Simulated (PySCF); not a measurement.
# EPR calculation, with input and output: C5H8Cl

- system: C5H8Cl, multiplicity 2, SMILES CC(C)=C[CH]Cl
- method: UKS B3LYP, pcH-1 on C Cl H, non-relativistic, mean-field spin-orbit, GIAO (PySCF 2.14.0)

It belongs to a series of runs on one base structure; here: H removed from sp3 C.

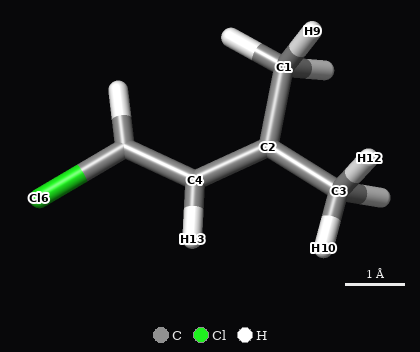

Fig. 1: The input geometry (stick view, seen at a tilt; atoms are numbered from 1 in the order of the input). Bond lengths as drawn: C–C 1.37 to 1.49 Å, C–Cl 1.71 Å and C–H 1.08 to 1.09 Å.

Input:
```
{"job": {"kind": "epr", "basis": "pcH-1"}, "charge": 0, "multiplicity": 2}
C     -0.934253     1.148722     0.245198
C     -0.269173    -0.172593     0.053082
C     -1.155691    -1.362291     0.214824
C      1.063740    -0.336641    -0.253230
C      2.003273     0.650603    -0.434663
Cl     3.623656     0.260653    -0.813050
H     -1.369565     1.206723     1.244511
H     -0.248011     1.978644     0.118881
H     -1.752922     1.262798    -0.467791
H     -0.612191    -2.290848     0.063090
H     -1.596627    -1.376120     1.213407
H     -1.981751    -1.321573    -0.497773
H      1.416391    -1.354425    -0.365535
H      1.812444     1.705876    -0.358051
```

The first line tells a small driver script what to run in PySCF; the rest is the geometry in Å.

Run on 1 CPU thread, shared host.

Launched with:
```bash
OMP_NUM_THREADS=1 python <driver script> task.json out
```

The program's output:
```
UKS, coarse grid
  cycle   1  E = -655.47107722  |g| = 3.18e-01
  cycle   2  E = -655.45187688  |g| = 3.59e-01
  cycle   3  E = -655.51659345  |g| = 8.94e-02
  cycle   4  E = -655.52019634  |g| = 4.49e-02
  cycle   5  E = -655.52125789  |g| = 9.15e-03
  cycle   6  E = -655.52132384  |g| = 5.57e-03
  cycle   7  E = -655.52135345  |g| = 1.88e-03
  cycle   8  E = -655.52135775  |g| = 9.13e-04
UKS, final grid
  cycle   1  E = -655.52134365  |g| = 1.11e-03
  cycle   2  E = -655.52134311  |g| = 1.53e-03
  cycle   3  E = -655.52134429  |g| = 1.38e-04
  cycle   4  E = -655.52134430  |g| = 5.02e-05
  cycle   5  E = -655.52134431  |g| = 4.63e-05
  cycle   6  E = -655.52134431  |g| = 9.10e-06
E = -655.52134431 Eh   <S^2> = 0.7740 (exact 0.7500)
g shifts (ppm)      1          2          3
  rmc          -164       -164       -164
  gc             -5         34         34
  oz_so        -366       3435       4479
  total        -535       3306       4350
hyperfine (MHz)  atom isotope    a_iso     a_fc   dipolar eigenvalues
    0   13C     -19.14     -19.15     -0.79     -0.21      1.00
    1   13C      54.86      55.00    -49.23    -47.81     97.04
    2   13C     -21.21     -21.22     -1.19      0.13      1.06
    3   13C     -47.10     -47.14    -27.06     10.44     16.62
    4   13C      64.85      64.48    -53.41    -51.92    105.32
    5  35Cl       3.61       3.71    -21.67    -13.73     35.39
    6    1H      50.60      50.60     -3.13     -2.25      5.38
    7    1H       1.65       1.65     -3.22     -1.32      4.54
    8    1H      50.81      50.81     -3.13     -2.25      5.37
    9    1H       1.75       1.75     -2.85     -2.31      5.16
   10    1H      62.59      62.59     -3.00     -2.49      5.49
   11    1H      62.70      62.70     -3.00     -2.49      5.49
   12    1H      11.54      11.52     -5.14     -1.47      6.61
   13    1H     -41.99     -42.08    -22.40     -1.71     24.11
```

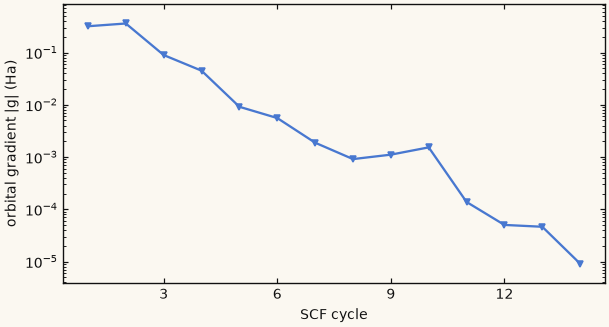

Fig. 2: Convergence of the self-consistent field: orbital gradient |g| against the SCF cycle. All cycles printed in the log are drawn one after another.

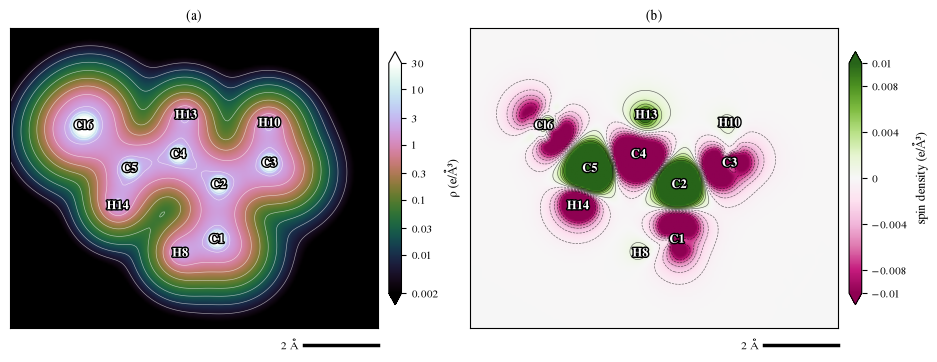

Fig. 3: (a) electron density; (b) spin density on the plane of atoms C2, C1 and H8. Atoms in the plane: C, Cl and H. C–C (1.37 Å): ρ at the midpoint is about 2.1 e/Å³. C–Cl (1.71 Å): ρ is about 1.5 e/Å³ halfway. C–H (1.08 Å): ρ at the midpoint is about 2.1 e/Å³. C–C (1.49 Å): ρ is about 1.7 e/Å³ halfway. The unpaired spin (1 electron) lies mostly on C5 (about 0.4), C2 (about 0.4) and Cl6 (about 0.1), in electrons by Hirshfeld's partition.

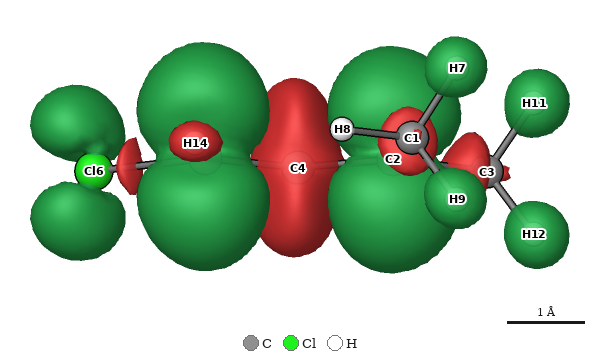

Fig. 4: Isosurfaces of the spin density at +0.015 (green) and −0.015 e/Å³ (red), seen from the side. The unpaired spin (1 electron) lies mostly on C5 (about 0.4), C2 (about 0.4) and Cl6 (about 0.1), in electrons by Hirshfeld's partition.

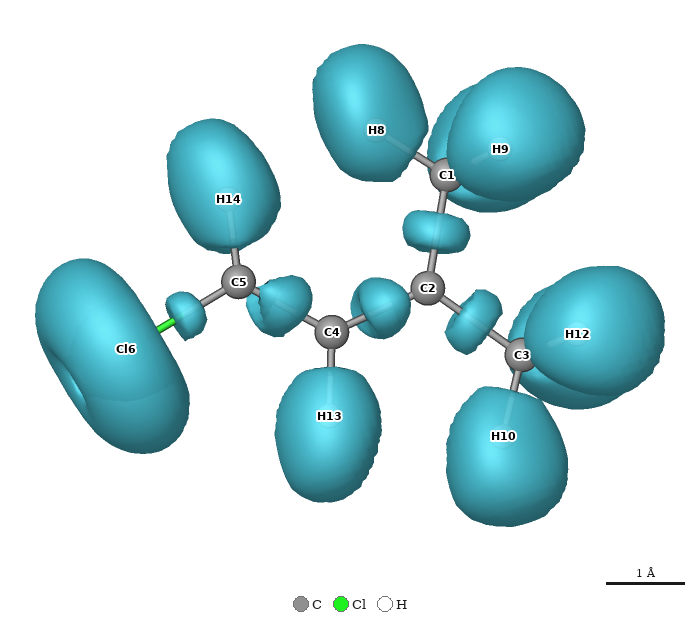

Fig. 5: Isosurface of the electron localisation function at 0.8 (cyan), seen face on. Core shells and regions of very low density are left out. C–Cl (1.71 Å): the ELF peaks at about 0.90 between the atoms (a shared electron pair).

Summary:

```csv
quantity,value
outcome,converged
total energy,−655.521344 hartree
⟨S²⟩,0.774
isotropic g,2.0047
wall time,55 s
peak memory,0.89 GiB
```

Hardware: one thread of Arm Neoverse V1. The machine was shared with other jobs.
